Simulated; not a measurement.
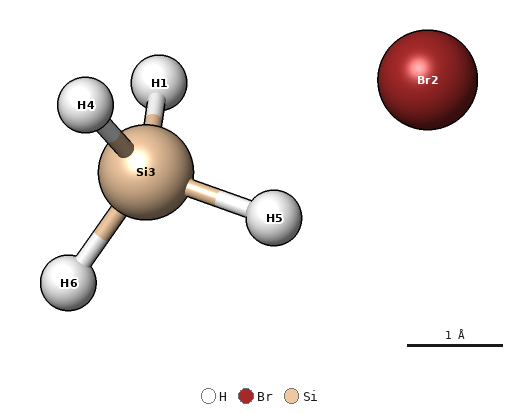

Fig. 1: The structure as given in the input (ball-and-stick view, seen at a tilt; atoms are numbered from 1 in the order of the input).

# SiH4Br: a changed input and its effect

System: SiH4Br, multiplicity 2.
Method of the first run: UHF-MP2, frozen core/def2-QZVPP.

The geometry comes from this level: PBE0-D4/def2-TZVP. Text and figures count atoms from 1; the logs count them from 0 in places.

The input, the first run:
```yaml
crystal:
  periodic: [false, false, false]
  atoms:
    - {symbol: H, position_ang: [0.103811, 0.353133, -1.193642]}
    - {symbol: Br, position_ang: [0.823417, -2.392442, -1.309383]}
    - {symbol: Si, position_ang: [-0.166448, 0.484252, 0.264777]}
    - {symbol: H, position_ang: [0.781114, 1.466162, 0.846882]}
    - {symbol: H, position_ang: [0.028838, -0.832871, 0.931476]}
    - {symbol: H, position_ang: [-1.570732, 0.921766, 0.459790]}
basis:
  gaussian: {orbitals: "def2-QZVPP.json"}
magnetization: {spin_polarized: true, initial_magnetization: 1}
correlation: {method: mp2}
scf: {omitted_lower_state_checks: [cluster_reference]}
```

Launched with:
```bash
dft run in.yaml --threads 4 --pin off --events-out ev --progress --plain --max-ram 9574MiB
```

Hardware: 4 threads of AMD EPYC, 31 GiB of memory available, shared host.

Output (the first run):
```
Functional definition: HF
  exchange = exact_x
  correlation = 0
these checks for a lower state are left out or cut short: cluster_reference
1688 factors; integrals over basis functions are off by at most 8.4e-4 eV
mean field evaluation 1: about -77923.6368 eV, gradient 1.0e1 eV
mean field evaluation 2: about -77923.6400 eV, gradient 1.0e1 eV
mean field evaluation 4: about -77925.4441 eV, gradient 2.3e0 eV
mean field evaluation 8: about -77925.4929 eV, gradient 2.5e-3 eV
mean field evaluation 16: about -77925.4368 eV, gradient 2.2e-1 eV
mean field evaluation 32: about -77925.4126 eV, gradient 2.8e-1 eV
mean field evaluation 64: about -77925.4263 eV, gradient 4.9e-1 eV
mean field -77925.49287630 eV, -2863.7090434080 hartree, gradient 1.6e-6 eV, S^2 0.759802; 8 other end points of the search recorded, 0 dependent functions left out
14 core orbitals not correlated: weight in the atoms' cores, before any rotation towards them, 1.000 or more for the frozen orbitals, at most 0.000 for the correlated occupied ones
reference -77925.49287630 eV, -2863.7090434080 hartree; 13, 12 occupied and 252, 253 virtual orbitals, 1688 factors
second order -19.61156838 eV of doubles, -0.00000000 eV of singles
Total energy: -77945.10444468 eV, -2864.4297552527 hartree
Checks for a lower state left out: cluster_reference
```

For the second run the input was changed thus:
```diff
-    - {symbol: H, position_ang: [0.103811, 0.353133, -1.193642]}
-    - {symbol: Br, position_ang: [0.823417, -2.392442, -1.309383]}
-    - {symbol: Si, position_ang: [-0.166448, 0.484252, 0.264777]}
-    - {symbol: H, position_ang: [0.781114, 1.466162, 0.846882]}
-    - {symbol: H, position_ang: [0.028838, -0.832871, 0.931476]}
-    - {symbol: H, position_ang: [-1.570732, 0.921766, 0.459790]}
+    - {symbol: H, position_ang: [0.266093, -0.576880, -0.733704]}
+    - {symbol: Br, position_ang: [0.773768, -1.677957, -2.092425]}
+    - {symbol: Si, position_ang: [-0.171956, 0.372910, 0.465366]}
+    - {symbol: H, position_ang: [0.842590, 1.448722, 0.550168]}
+    - {symbol: H, position_ang: [-0.196590, -0.466179, 1.685621]}
+    - {symbol: H, position_ang: [-1.513906, 0.899384, 0.124873]}
```

Predict how the results change.

With the same method and basis, the second run lies 0.6 kcal/mol lower. On the same kind of shared host the second run took about 0.27 times as long.

Output (the second run):
```
Functional definition: HF
  exchange = exact_x
  correlation = 0
these checks for a lower state are left out or cut short: cluster_reference
1694 factors; integrals over basis functions are off by at most 7.4e-4 eV
mean field evaluation 1: about -77923.6718 eV, gradient 1.0e1 eV
mean field evaluation 2: about -77923.6738 eV, gradient 1.0e1 eV
mean field evaluation 4: about -77925.0429 eV, gradient 2.6e0 eV
mean field evaluation 8: about -77925.1396 eV, gradient 2.7e-1 eV
mean field evaluation 16: about -77925.1423 eV, gradient 1.0e-6 eV
mean field -77925.14226763 eV, -2863.6961587768 hartree, gradient 1.0e-6 eV, S^2 0.773503; 2 other end points of the search recorded, 0 dependent functions left out
14 core orbitals not correlated: weight in the atoms' cores, before any rotation towards them, 1.000 or more for the frozen orbitals, at most 0.000 for the correlated occupied ones
reference -77925.14226763 eV, -2863.6961587768 hartree; 13, 12 occupied and 252, 253 virtual orbitals, 1694 factors
second order -19.98635335 eV of doubles, -0.00000000 eV of singles
Total energy: -77945.12862098 eV, -2864.4306437151 hartree
Checks for a lower state left out: cluster_reference
```

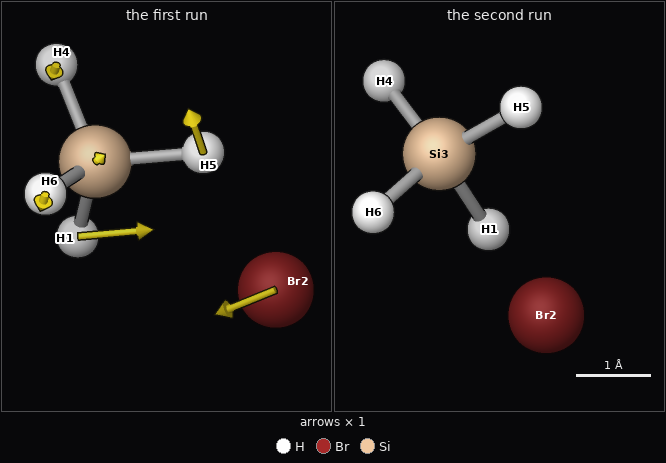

Fig. 2: The two input geometries at one scale (ball-and-stick view, seen at a tilt). The yellow arrows on the first give the shifts of the atoms after the best rigid fit, at true length. H1 moves most after the best rigid fit: 1.07 Å. Largest moves by element: H 1.07 Å, Br 1.00 Å, Si 0.22 Å. Among the contacts that change: H1–Si3 1.489 → 1.591 Å, Si3–H5 1.489 → 1.481 Å.

The two runs side by side:

| quantity | the first run | the second run |
| --- | --- | --- |
| outcome | converged | converged |
| total energy (hartree) | −2864.429755 | −2864.430644 |
| ⟨S²⟩ | 0.760 | 0.774 |
| wall time (shared host) | 12 s | 3.3 s |
